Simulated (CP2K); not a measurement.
# C4H10O (2-methyl-1-propanol): GFN2-xTB

What is the vertical ionisation energy of C4H10O (2-methyl-1-propanol) at GFN2-xTB? 

Program for the calculation: CP2K 2026.2.

4 further runs of the same task are left out: 3 that didn't finish, 1 set aside as unsound or not needed.

**1. Starting point**

C4H10O: 15 atoms, total charge 0, spin state singlet. SMILES: `CC(C)CO`. Geometry: relaxed at PBE0-D4/def2-TZVP. This is one conformer, not always the lowest.

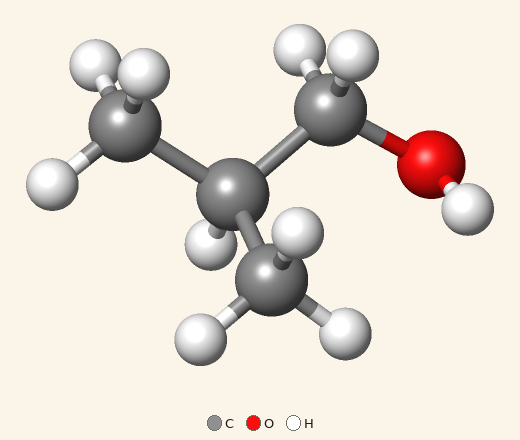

The structure, seen from a chosen angle (carbon grey, oxygen red, hydrogen white).

**2. A single-point energy at GFN2-xTB**

File molecule.xyz:

```xyz
15

C     -0.894400    -0.093100     1.101200
C      0.344700     0.123400     0.245900
C      1.128800    -1.169000     0.078800
C     -0.012300     0.687300    -1.122400
O     -0.647600     1.946300    -1.078300
H     -1.432100     0.840900     1.285900
H     -0.631200    -0.507000     2.077500
H     -1.582400    -0.796400     0.619200
H      0.983900     0.863600     0.742600
H      2.031500    -1.015500    -0.518300
H      0.523400    -1.931600    -0.421700
H      1.433000    -1.573600     1.046800
H      0.899800     0.836400    -1.706300
H     -0.629200    -0.045900    -1.666100
H     -1.515900     1.834100    -0.684800
```

File mol.inp:

```
&GLOBAL
  PROJECT_NAME mol
  RUN_TYPE ENERGY
  PRINT_LEVEL MEDIUM
&END GLOBAL
&FORCE_EVAL
  METHOD QUICKSTEP
  &DFT
    CHARGE 0
    MULTIPLICITY 1
    &QS
      METHOD XTB
      EPS_DEFAULT 1.0E-10
      &XTB
        GFN_TYPE TBLITE
        &TBLITE
          METHOD GFN2
        &END TBLITE
        CHECK_ATOMIC_CHARGES F
      &END XTB
    &END QS
    &POISSON
      PERIODIC NONE
      POISSON_SOLVER ANALYTIC
    &END POISSON
    &SCF
      SCF_GUESS ATOMIC
      EPS_SCF 1.0E-07
      MAX_SCF 150
      ADDED_MOS 2
      &DIAGONALIZATION
        ALGORITHM STANDARD
      &END DIAGONALIZATION
      &MIXING
        METHOD DIRECT_P_MIXING
        ALPHA 0.4
      &END MIXING
      &SMEAR ON
        METHOD FERMI_DIRAC
        ELECTRONIC_TEMPERATURE [K] 300
      &END SMEAR
    &END SCF
    &PRINT
      &MOMENTS
        PERIODIC F
        REFERENCE COM
        MAX_MOMENT 1
      &END MOMENTS
      &MO ON
        ENERGIES T
        OCCUPATION_NUMBERS T
        NDIGITS 6
        &EACH
          QS_SCF 0
        &END EACH
        ADD_LAST NUMERIC
      &END MO
      &HIRSHFELD OFF
      &END HIRSHFELD
    &END PRINT
  &END DFT
  &SUBSYS
    &CELL
      ABC [angstrom] 13.6 13.9 13.8
      PERIODIC NONE
    &END CELL
    &TOPOLOGY
      COORD_FILE_NAME molecule.xyz
      COORD_FILE_FORMAT XYZ
      &CENTER_COORDINATES
      &END CENTER_COORDINATES
    &END TOPOLOGY
  &END SUBSYS
&END FORCE_EVAL
```

Started as:

```
$ OMP_NUM_THREADS=1 cp2k.psmp -i mol.inp > mol.out 2>&1
```

Log:

```text
CP2K| version string:                                       CP2K version 2026.2
[...]
 GLOBAL| Method name                                                        CP2K
[...]
 GLOBAL| Run type                                                         ENERGY
[...]
                             - Atoms:                                         15
[...]
                             - Spherical basis functions:                     30
[...]
 Number of electrons:                                                         32
[...]
  *** SCF run converged in    13 steps ***
[...]
  Fermi energy:                                                 0.01684648721318
[...]
 TB_DIPOLE| Moment [Debye]         -0.43887861      -1.23798299       0.70896118
 TB_DIPOLE| Derivative [a.u.]       0.00000000       0.00000000       0.00000000
[...]
 ENERGY| Total FORCE_EVAL ( QS ) energy [hartree]            -17.724184698787372
[...]
```

Wall time 1.4 s (1 thread of Intel Xeon at 2.70GHz, shared host); peak memory 0.25 GiB.

**3. The doublet cation at the same level**

molecule.xyz is that of step 2.

File molecule.inp:

```
&GLOBAL
 PROJECT_NAME molecule
 RUN_TYPE ENERGY
 PRINT_LEVEL MEDIUM
&END GLOBAL

&FORCE_EVAL
 METHOD QUICKSTEP
 &DFT
  CHARGE 1
  MULTIPLICITY 2
  SPIN_POLARIZED T
  &QS
   METHOD XTB
   EPS_DEFAULT 1.0E-10
   &XTB
    GFN_TYPE TBLITE
    &TBLITE
     METHOD GFN2
    &END TBLITE
    CHECK_ATOMIC_CHARGES F
   &END XTB
  &END QS
  &POISSON
   PERIODIC NONE
   POISSON_SOLVER ANALYTIC
  &END POISSON
  &SCF
   SCF_GUESS ATOMIC
   EPS_SCF 1.0E-07
   MAX_SCF 150
   ADDED_MOS 2
   &DIAGONALIZATION
    ALGORITHM STANDARD
   &END DIAGONALIZATION
   &MIXING
    METHOD DIRECT_P_MIXING
    ALPHA 0.4
   &END MIXING
   &SMEAR ON
    METHOD FERMI_DIRAC
    ELECTRONIC_TEMPERATURE [K] 300
    FIXED_MAGNETIC_MOMENT 1.0
   &END SMEAR
  &END SCF
  &PRINT
   &MOMENTS
    PERIODIC F
    REFERENCE COM
    MAX_MOMENT 1
   &END MOMENTS
   &MO ON
    ENERGIES T
    OCCUPATION_NUMBERS T
    NDIGITS 6
    &EACH
     QS_SCF 0
    &END EACH
    ADD_LAST NUMERIC
   &END MO
   &HIRSHFELD OFF
   &END HIRSHFELD
  &END PRINT
 &END DFT
 &SUBSYS
  &CELL
   ABC [angstrom] 13.6 13.9 13.8
   PERIODIC NONE
  &END CELL
  &TOPOLOGY
   COORD_FILE_NAME molecule.xyz
   COORD_FILE_FORMAT XYZ
   &CENTER_COORDINATES
   &END CENTER_COORDINATES
  &END TOPOLOGY
 &END SUBSYS
&END FORCE_EVAL
```

Started as:

```
$ OMP_NUM_THREADS=1 cp2k.psmp -i molecule.inp -o molecule.out
```

Log:

```text
CP2K| version string:                                       CP2K version 2026.2
[...]
 GLOBAL| Method name                                                        CP2K
[...]
 GLOBAL| Run type                                                         ENERGY
[...]
                             - Atoms:                                         15
[...]
                             - Spherical basis functions:                     30
[...]
 Number of electrons:                                                         16
[...]
  *** SCF run converged in    18 steps ***
[...]
  Fermi energy:                                                -0.42027687131624
[...]
 TB_DIPOLE| Moment [Debye]         -0.38347856      -1.83400637       0.67405839
 TB_DIPOLE| Derivative [a.u.]       0.00000000       0.00000000       0.00000000
[...]
 ENERGY| Total FORCE_EVAL ( QS ) energy [hartree]            -17.207108330889088
[...]
```

It took 1.4 s on 1 thread of Intel Xeon at 2.70GHz, shared host; peak memory 0.25 GiB.

**4. What came out**

At GFN2-xTB:

| quantity | value |
| --- | --- |
| singlet C4H10O: total energy | -17.72418 Eh |
| singlet C4H10O: dipole moment (from atomic charges alone) | 1.49 D |
| singlet C4H10O: HOMO energy | -11.02 eV |
| singlet C4H10O: LUMO energy | 1.34 eV |
| singlet C4H10O: HOMO–LUMO gap | 12.36 eV |
| doublet cation: total energy | -17.20711 Eh |
| doublet cation: HOMO energy (highest over α and β) | -17.19 eV |
| doublet cation: LUMO energy (lowest over α and β) | -16.94 eV |
| vertical ionisation energy (to the doublet cation) | 14.070 eV |

The vertical ionisation energy comes to 14.07 eV (1358 kJ/mol). xTB total energies overstate such differences by several eV unless an empirical shift is taken off; none is applied here. The dipole (singlet C4H10O) comes from point charges on the atoms alone, without atomic dipoles, so it is partial.
